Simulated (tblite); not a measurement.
**Run report: CH5ClOSi, geometry relaxation**

The run: geometry relaxation of CH5ClOSi, SMILES C[SiH](O)Cl. Method and program: GFN2-xTB geometry optimisation, gas phase (tblite 0.8.0).

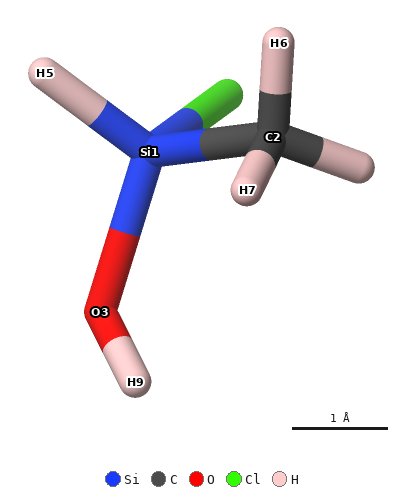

Figure 1. The structure as given in the input (stick view, seen at a tilt; atoms are numbered from 1 in the order of the input).

**Key numbers**

| quantity | value |
| --- | --- |
| outcome | converged |
| total energy | −411.5827 eV |
| hardware | 1 CPU thread, shared host |
| wall time | 1.5 s |
| peak memory | 0.18 GiB |

**Input file**
```
{"job": {"kind": "relax", "xc": "GFN2-xTB", "basis": "xTB"}, "charge": 0, "multiplicity": 1}
Si     0.927567     0.403149    -0.000304
C     -0.857859     0.586171    -0.458303
O      1.717065    -0.704339    -1.126538
Cl     1.073203    -0.404679     1.976025
H      1.569364     1.665481    -0.034569
H     -1.224778     1.448510    -0.033445
H     -0.937403     0.670520    -1.484991
H     -1.384104    -0.234918    -0.127254
H      1.268388    -1.173155    -1.857293
```

The first line tells a small driver script what to run in tblite; the rest is the geometry in Å.

Command:
```bash
OMP_NUM_THREADS=1 python <driver script> task.json out
```

**Log**
```
step      E/eV     max force
  0    -410.93792    3.353
  1    -411.30502    1.849
  2    -411.43158    0.725
  3    -411.45184    0.570
  4    -411.49119    0.608
  5    -411.50412    0.533
  6    -411.52350    0.288
  7    -411.52880    0.201
  8    -411.53490    0.265
  9    -411.53750    0.182
 10    -411.53906    0.095
 11    -411.54013    0.101
 12    -411.54104    0.092
 13    -411.54158    0.072
 14    -411.54189    0.050
 15    -411.54219    0.053
 16    -411.54258    0.054
 17    -411.54290    0.046
 18    -411.54307    0.030
 19    -411.54317    0.028
 20    -411.54332    0.056
 21    -411.54357    0.080
 22    -411.54393    0.079
 23    -411.54432    0.061
 24    -411.54473    0.076
 25    -411.54537    0.105
 26    -411.54696    0.255
 27    -411.54833    0.612
 28    -411.55304    0.428
 29    -411.55859    0.326
 30    -411.56175    0.393
 31    -411.56093    0.379
 32    -411.56354    0.072
 33    -411.56414    0.164
 34    -411.56483    0.180
 35    -411.56752    0.224
 36    -411.56989    0.092
 37    -411.57175    0.132
 38    -411.57314    0.221
 39    -411.57470    0.132
 40    -411.57652    0.095
 41    -411.57879    0.060
 42    -411.57893    0.167
 43    -411.57926    0.080
 44    -411.57960    0.041
 45    -411.58024    0.093
 46    -411.58080    0.138
 47    -411.58123    0.127
 48    -411.58156    0.071
 49    -411.58173    0.025
 50    -411.58184    0.020
 51    -411.58193    0.021
 52    -411.58199    0.023
 53    -411.58209    0.028
 54    -411.58218    0.032
 55    -411.58224    0.033
 56    -411.58231    0.031
 57    -411.58241    0.025
 58    -411.58251    0.018
 59    -411.58258    0.014
 60    -411.58260    0.011
 61    -411.58261    0.010
 62    -411.58262    0.009
 63    -411.58264    0.008
 64    -411.58267    0.009
 65    -411.58268    0.007
```

**Trajectory as extended XYZ (Å, eV, eV/Å), 23 of the 34 frames kept, from step=0 to step=65**
```
9
Properties=species:S:1:pos:R:3:forces:R:3 step=0 energy=-410.93792
Si    0.9276    0.4031   -0.0003    1.6910  -2.8690  -0.3910
C    -0.8579    0.5862   -0.4583    1.4320  -0.2550   0.2050
O     1.7171   -0.7043   -1.1265   -1.2630   1.2250   1.0890
Cl    1.0732   -0.4047    1.9760   -0.0260   0.4670  -1.3140
H     1.5694    1.6655   -0.0346    0.6570   0.5540  -0.0390
H    -1.2248    1.4485   -0.0334   -1.0080   1.7460   0.9590
H    -0.9374    0.6705   -1.4850   -0.3480   0.1250  -2.0720
H    -1.3841   -0.2349   -0.1273   -1.3930  -1.6330   0.6290
H     1.2684   -1.1732   -1.8573    0.2580   0.6390   0.9330
9
Properties=species:S:1:pos:R:3:forces:R:3 step=4 energy=-411.49119
Si    0.9787    0.3359    0.0069   -0.2090  -0.0230  -0.5700
C    -0.8398    0.5745   -0.4579   -0.1400   0.0070   0.0100
O     1.6898   -0.6636   -1.0747    0.2060   0.2390   0.4810
Cl    1.0825   -0.3802    1.8712    0.1300  -0.1760   0.1310
H     1.6097    1.6399   -0.0380    0.3270   0.0030  -0.0440
H    -1.2494    1.4760   -0.0072    0.0010  -0.1270  -0.0190
H    -0.9565    0.6704   -1.5348   -0.0640  -0.0220   0.0500
H    -1.4389   -0.2673   -0.1189   -0.1040   0.0540  -0.0750
H     1.2754   -1.1289   -1.7931   -0.1470   0.0460   0.0370
9
Properties=species:S:1:pos:R:3:forces:R:3 step=6 energy=-411.52350
Si    0.9590    0.3476   -0.0131    0.0890   0.0470  -0.0360
C    -0.8524    0.5695   -0.4613   -0.1380  -0.0070  -0.0670
O     1.7096   -0.6550   -1.0445    0.0560  -0.0970  -0.0810
Cl    1.0975   -0.3867    1.8423    0.0680  -0.1620   0.2280
H     1.6472    1.6192   -0.0431    0.2210   0.1290  -0.0670
H    -1.2516    1.4633   -0.0048   -0.1140   0.1200   0.0510
H    -0.9679    0.6676   -1.5330   -0.1160   0.0260  -0.1320
H    -1.4595   -0.2623   -0.1269   -0.1160  -0.1120  -0.0020
H     1.2695   -1.1065   -1.7622    0.0490   0.0560   0.1060
9
Properties=species:S:1:pos:R:3:forces:R:3 step=8 energy=-411.53490
Si    0.9562    0.3558   -0.0224    0.0980   0.0550   0.2410
C    -0.8662    0.5675   -0.4661    0.0020   0.0210  -0.0130
O     1.7229   -0.6548   -1.0329    0.0190  -0.0340  -0.0620
Cl    1.1083   -0.3987    1.8414    0.0170  -0.0430   0.0280
H     1.6771    1.6168   -0.0496    0.0820   0.0300  -0.0570
H    -1.2594    1.4635   -0.0016   -0.1000   0.0340  -0.0180
H    -0.9806    0.6680   -1.5397   -0.1260   0.0340  -0.0580
H    -1.4754   -0.2662   -0.1312   -0.0300  -0.0390  -0.0240
H     1.2686   -1.0952   -1.7448    0.0370  -0.0580  -0.0360
9
Properties=species:S:1:pos:R:3:forces:R:3 step=12 energy=-411.54104
Si    0.9633    0.3618   -0.0081   -0.0420  -0.0040  -0.0810
C    -0.8692    0.5699   -0.4684    0.0090   0.0170   0.0090
O     1.7252   -0.6521   -1.0297   -0.0560   0.0470   0.0250
Cl    1.1155   -0.4102    1.8474    0.0070  -0.0090   0.0120
H     1.7001    1.6178   -0.0596    0.0100  -0.0450  -0.0070
H    -1.2758    1.4636   -0.0054   -0.0320  -0.0190  -0.0110
H    -1.0012    0.6726   -1.5433    0.0100   0.0130   0.0410
H    -1.4807   -0.2681   -0.1382    0.0570   0.0150  -0.0120
H     1.2743   -1.0985   -1.7414    0.0360  -0.0140   0.0230
9
Properties=species:S:1:pos:R:3:forces:R:3 step=16 energy=-411.54258
Si    0.9575    0.3656   -0.0100    0.0050   0.0080   0.0530
C    -0.8707    0.5747   -0.4677   -0.0300   0.0110   0.0010
O     1.7197   -0.6451   -1.0270    0.0360  -0.0140  -0.0290
Cl    1.1184   -0.4136    1.8467   -0.0140   0.0180  -0.0320
H     1.7100    1.6092   -0.0639    0.0130   0.0120   0.0030
H    -1.2881    1.4622   -0.0061   -0.0240   0.0200   0.0300
H    -1.0049    0.6773   -1.5404    0.0180   0.0180  -0.0310
H    -1.4726   -0.2691   -0.1411   -0.0010  -0.0330   0.0140
H     1.2822   -1.1044   -1.7371   -0.0030  -0.0390  -0.0100
9
Properties=species:S:1:pos:R:3:forces:R:3 step=18 energy=-411.54307
Si    0.9553    0.3672   -0.0095    0.0170   0.0000   0.0070
C    -0.8740    0.5779   -0.4673    0.0060  -0.0050   0.0060
O     1.7187   -0.6426   -1.0281    0.0200  -0.0010  -0.0190
Cl    1.1183   -0.4138    1.8453   -0.0180   0.0120  -0.0160
H     1.7144    1.6062   -0.0653    0.0090   0.0210   0.0060
H    -1.2955    1.4637   -0.0037   -0.0100  -0.0180   0.0110
H    -1.0038    0.6810   -1.5414    0.0000   0.0150   0.0080
H    -1.4679   -0.2725   -0.1408   -0.0160   0.0050  -0.0080
H     1.2860   -1.1103   -1.7359   -0.0080  -0.0290   0.0050
9
Properties=species:S:1:pos:R:3:forces:R:3 step=20 energy=-411.54332
Si    0.9561    0.3676   -0.0090    0.0110   0.0040  -0.0540
C    -0.8747    0.5787   -0.4667    0.0200  -0.0090   0.0050
O     1.7197   -0.6418   -1.0303   -0.0080   0.0160  -0.0060
Cl    1.1167   -0.4128    1.8439   -0.0130  -0.0010   0.0110
H     1.7163    1.6070   -0.0651    0.0000   0.0040   0.0050
H    -1.2988    1.4631   -0.0019    0.0040  -0.0280   0.0050
H    -1.0032    0.6834   -1.5413   -0.0040   0.0100   0.0250
H    -1.4674   -0.2736   -0.1412   -0.0090   0.0160  -0.0190
H     1.2867   -1.1149   -1.7351   -0.0020  -0.0130   0.0280
9
Properties=species:S:1:pos:R:3:forces:R:3 step=24 energy=-411.54473
Si    0.9601    0.3754   -0.0211   -0.0210   0.0050   0.0240
C    -0.8757    0.5819   -0.4621   -0.0090  -0.0020  -0.0220
O     1.7252   -0.6290   -1.0451   -0.0150   0.0370  -0.0280
Cl    1.1043   -0.4076    1.8346    0.0020  -0.0110   0.0200
H     1.7325    1.6081   -0.0646   -0.0190  -0.0160  -0.0190
H    -1.3190    1.4506    0.0137    0.0710   0.0130   0.0260
H    -1.0022    0.7038   -1.5340   -0.0310   0.0060  -0.0230
H    -1.4653   -0.2779   -0.1513    0.0250  -0.0280  -0.0270
H     1.2916   -1.1484   -1.7167   -0.0030  -0.0050   0.0510
9
Properties=species:S:1:pos:R:3:forces:R:3 step=28 energy=-411.55304
Si    0.9584    0.4000   -0.0539   -0.0520  -0.0610   0.4200
C    -0.8792    0.5872   -0.4626   -0.0860   0.0150  -0.0690
O     1.7270   -0.5631   -1.0984    0.1210  -0.0660  -0.1980
Cl    1.0723   -0.4018    1.8161    0.0080   0.0250  -0.1090
H     1.7723    1.5961   -0.0763    0.0100   0.1100  -0.0380
H    -1.3305    1.4137    0.0724    0.0060   0.0680   0.0410
H    -1.0252    0.7663   -1.5216   -0.0200   0.0610  -0.1010
H    -1.4486   -0.3016   -0.2035    0.0200  -0.0660   0.0340
H     1.3049   -1.2400   -1.6188   -0.0070  -0.0850   0.0200
9
Properties=species:S:1:pos:R:3:forces:R:3 step=30 energy=-411.56175
Si    0.9583    0.4069   -0.0519    0.0450  -0.0210  -0.1330
C    -0.8854    0.5948   -0.4680   -0.0030   0.0050   0.0400
O     1.7186   -0.5205   -1.1520   -0.2170  -0.2810  -0.0720
Cl    1.0510   -0.3995    1.8057    0.0410  -0.0550  -0.0060
H     1.7943    1.5939   -0.0900   -0.0710   0.0120  -0.0080
H    -1.3358    1.3950    0.1147   -0.0160  -0.0800  -0.0660
H    -1.0457    0.8157   -1.5203    0.0340   0.0400   0.0470
H    -1.4267   -0.3244   -0.2397   -0.0050   0.0960   0.0030
H     1.3228   -1.3052   -1.5451    0.1910   0.2840   0.1940
9
Properties=species:S:1:pos:R:3:forces:R:3 step=32 energy=-411.56354
Si    0.9594    0.4031   -0.0517   -0.0150  -0.0040   0.0070
C    -0.8827    0.5924   -0.4664    0.0010   0.0090  -0.0200
O     1.7192   -0.5324   -1.1389   -0.0080  -0.0390  -0.0320
Cl    1.0567   -0.4003    1.8083    0.0370  -0.0430  -0.0180
H     1.7846    1.5960   -0.0864   -0.0410   0.0290  -0.0170
H    -1.3322    1.3994    0.1028   -0.0260  -0.0080  -0.0100
H    -1.0396    0.8034   -1.5207    0.0260   0.0400   0.0140
H    -1.4323   -0.3172   -0.2300   -0.0140   0.0230   0.0150
H     1.3184   -1.2876   -1.5637    0.0400  -0.0060   0.0600
9
Properties=species:S:1:pos:R:3:forces:R:3 step=36 energy=-411.56989
Si    0.9565    0.4100   -0.0629    0.0270   0.0410  -0.0780
C    -0.8873    0.6035   -0.4692   -0.0060   0.0130   0.0610
O     1.7049   -0.5105   -1.1740   -0.0480  -0.0530   0.0550
Cl    1.0568   -0.4178    1.7867    0.0430  -0.0420  -0.0130
H     1.7897    1.5986   -0.1051   -0.0620   0.0020  -0.0030
H    -1.3552    1.3764    0.1310    0.0150   0.0370   0.0190
H    -1.0456    0.8611   -1.5123    0.0100  -0.0320   0.0100
H    -1.4204   -0.3222   -0.2573   -0.0350   0.0160  -0.0770
H     1.3519   -1.3425   -1.4835    0.0560   0.0170   0.0260
9
Properties=species:S:1:pos:R:3:forces:R:3 step=40 energy=-411.57652
Si    0.9509    0.4190   -0.0823   -0.0340  -0.0310   0.0400
C    -0.8951    0.6200   -0.4679   -0.0250   0.0140   0.0250
O     1.6836   -0.5044   -1.1983   -0.0030  -0.0550   0.0280
Cl    1.0836   -0.4614    1.7469    0.0280   0.0230  -0.0350
H     1.7659    1.6151   -0.1339   -0.0040   0.0480   0.0090
H    -1.3742    1.3593    0.1639    0.0350   0.0650   0.0390
H    -1.0451    0.9272   -1.4993   -0.0220  -0.0510   0.0210
H    -1.4252   -0.3165   -0.3034   -0.0270   0.0000  -0.0910
H     1.4070   -1.4015   -1.3724    0.0510  -0.0130  -0.0360
9
Properties=species:S:1:pos:R:3:forces:R:3 step=42 energy=-411.57893
Si    0.9482    0.4168   -0.0825   -0.0080  -0.0110  -0.0220
C    -0.8976    0.6247   -0.4642   -0.0050  -0.0080  -0.0050
O     1.6770   -0.5112   -1.1983    0.0530   0.1440   0.0480
Cl    1.0976   -0.4733    1.7363    0.0230   0.0190   0.0190
H     1.7466    1.6278   -0.1394   -0.0140  -0.0240   0.0100
H    -1.3680    1.3667    0.1727    0.0060  -0.0050   0.0030
H    -1.0438    0.9325   -1.4948   -0.0130   0.0320  -0.0120
H    -1.4329   -0.3123   -0.3230   -0.0370   0.0120   0.0110
H     1.4245   -1.4150   -1.3536   -0.0050  -0.1590  -0.0510
9
Properties=species:S:1:pos:R:3:forces:R:3 step=44 energy=-411.57960
Si    0.9464    0.4171   -0.0853   -0.0090  -0.0200   0.0120
C    -0.8997    0.6272   -0.4630   -0.0080   0.0010  -0.0250
O     1.6749   -0.5124   -1.1991    0.0230  -0.0070  -0.0030
Cl    1.1034   -0.4771    1.7320    0.0170   0.0280   0.0160
H     1.7421    1.6300   -0.1415   -0.0110  -0.0270   0.0070
H    -1.3715    1.3662    0.1764    0.0150  -0.0070   0.0050
H    -1.0435    0.9406   -1.4924   -0.0190   0.0330  -0.0110
H    -1.4362   -0.3097   -0.3291   -0.0370   0.0010   0.0170
H     1.4355   -1.4250   -1.3447    0.0290  -0.0010  -0.0180
9
Properties=species:S:1:pos:R:3:forces:R:3 step=48 energy=-411.58156
Si    0.9411    0.4062   -0.0848    0.0010  -0.0240  -0.0070
C    -0.9046    0.6234   -0.4668   -0.0020   0.0020   0.0060
O     1.6870   -0.5185   -1.1907    0.0000  -0.0440  -0.0240
Cl    1.1152   -0.4615    1.7426   -0.0110   0.0030   0.0110
H     1.7308    1.6236   -0.1330   -0.0090  -0.0190  -0.0180
H    -1.3575    1.3716    0.1760   -0.0100  -0.0030  -0.0040
H    -1.0504    0.9412   -1.4953   -0.0030   0.0090   0.0120
H    -1.4599   -0.3022   -0.3257    0.0080   0.0140   0.0030
H     1.4496   -1.4270   -1.3689    0.0250   0.0630   0.0200
9
Properties=species:S:1:pos:R:3:forces:R:3 step=52 energy=-411.58199
Si    0.9382    0.4016   -0.0879    0.0010   0.0050  -0.0020
C    -0.9070    0.6276   -0.4668   -0.0030   0.0010   0.0080
O     1.6856   -0.5195   -1.1957   -0.0050  -0.0140  -0.0080
Cl    1.1230   -0.4692    1.7374   -0.0190   0.0080   0.0030
H     1.7202    1.6228   -0.1419    0.0100  -0.0050  -0.0080
H    -1.3610    1.3697    0.1822    0.0050   0.0030   0.0100
H    -1.0516    0.9580   -1.4915    0.0000  -0.0080   0.0100
H    -1.4637   -0.2978   -0.3343   -0.0070  -0.0030  -0.0100
H     1.4678   -1.4365   -1.3481    0.0180   0.0130  -0.0030
9
Properties=species:S:1:pos:R:3:forces:R:3 step=54 energy=-411.58218
Si    0.9377    0.3999   -0.0899   -0.0030   0.0120   0.0120
C    -0.9083    0.6286   -0.4647   -0.0030  -0.0020  -0.0070
O     1.6878   -0.5194   -1.1975   -0.0200  -0.0250   0.0000
Cl    1.1200   -0.4669    1.7379   -0.0160   0.0040  -0.0040
H     1.7219    1.6193   -0.1450    0.0110   0.0060  -0.0070
H    -1.3633    1.3693    0.1854    0.0180  -0.0070   0.0110
H    -1.0530    0.9611   -1.4884    0.0000   0.0040  -0.0040
H    -1.4656   -0.2969   -0.3375   -0.0070  -0.0090   0.0040
H     1.4743   -1.4381   -1.3469    0.0200   0.0180  -0.0050
9
Properties=species:S:1:pos:R:3:forces:R:3 step=56 energy=-411.58231
Si    0.9376    0.3992   -0.0902   -0.0030   0.0080   0.0010
C    -0.9089    0.6279   -0.4639    0.0000  -0.0060  -0.0100
O     1.6893   -0.5190   -1.1980   -0.0230  -0.0170   0.0110
Cl    1.1148   -0.4626    1.7401   -0.0100  -0.0030  -0.0040
H     1.7252    1.6162   -0.1463    0.0060   0.0110  -0.0070
H    -1.3614    1.3690    0.1879    0.0130  -0.0160   0.0040
H    -1.0549    0.9607   -1.4873    0.0020   0.0120  -0.0060
H    -1.4672   -0.2976   -0.3381    0.0010   0.0010   0.0140
H     1.4770   -1.4371   -1.3509    0.0150   0.0110  -0.0040
9
Properties=species:S:1:pos:R:3:forces:R:3 step=60 energy=-411.58260
Si    0.9357    0.3995   -0.0937    0.0020  -0.0020  -0.0050
C    -0.9107    0.6295   -0.4635    0.0010   0.0040  -0.0020
O     1.6844   -0.5202   -1.2016    0.0030  -0.0110   0.0020
Cl    1.1079   -0.4642    1.7363    0.0000   0.0020  -0.0020
H     1.7247    1.6160   -0.1570   -0.0020   0.0010   0.0050
H    -1.3598    1.3626    0.1992   -0.0010  -0.0010   0.0010
H    -1.0569    0.9758   -1.4824   -0.0090   0.0020   0.0010
H    -1.4702   -0.2964   -0.3454    0.0080   0.0010  -0.0010
H     1.4965   -1.4458   -1.3386    0.0000   0.0040   0.0010
9
Properties=species:S:1:pos:R:3:forces:R:3 step=64 energy=-411.58267
Si    0.9356    0.3995   -0.0974    0.0000   0.0020   0.0040
C    -0.9112    0.6317   -0.4640   -0.0010   0.0000   0.0000
O     1.6847   -0.5227   -1.2027    0.0000   0.0050   0.0020
Cl    1.1073   -0.4656    1.7325   -0.0010   0.0040  -0.0010
H     1.7234    1.6169   -0.1589    0.0020   0.0000   0.0020
H    -1.3609    1.3596    0.2041    0.0050   0.0020   0.0010
H    -1.0611    0.9835   -1.4804   -0.0030   0.0030  -0.0010
H    -1.4686   -0.2956   -0.3499    0.0000  -0.0080  -0.0030
H     1.5023   -1.4505   -1.3300   -0.0020  -0.0080  -0.0030
9
Properties=species:S:1:pos:R:3:forces:R:3 step=65 energy=-411.58268
Si    0.9358    0.3998   -0.0981   -0.0010   0.0010   0.0020
C    -0.9112    0.6319   -0.4643   -0.0010  -0.0020   0.0000
O     1.6851   -0.5232   -1.2027    0.0000   0.0050   0.0020
Cl    1.1057   -0.4645    1.7322    0.0000   0.0020   0.0000
H     1.7244    1.6166   -0.1586    0.0010   0.0000   0.0000
H    -1.3603    1.3587    0.2054    0.0020   0.0010  -0.0010
H    -1.0630    0.9846   -1.4801    0.0000   0.0030   0.0010
H    -1.4677   -0.2961   -0.3506   -0.0010  -0.0050  -0.0020
H     1.5028   -1.4511   -1.3299   -0.0020  -0.0060  -0.0030
```

Hardware used: one thread of Arm Neoverse N1. The machine was shared with other jobs.
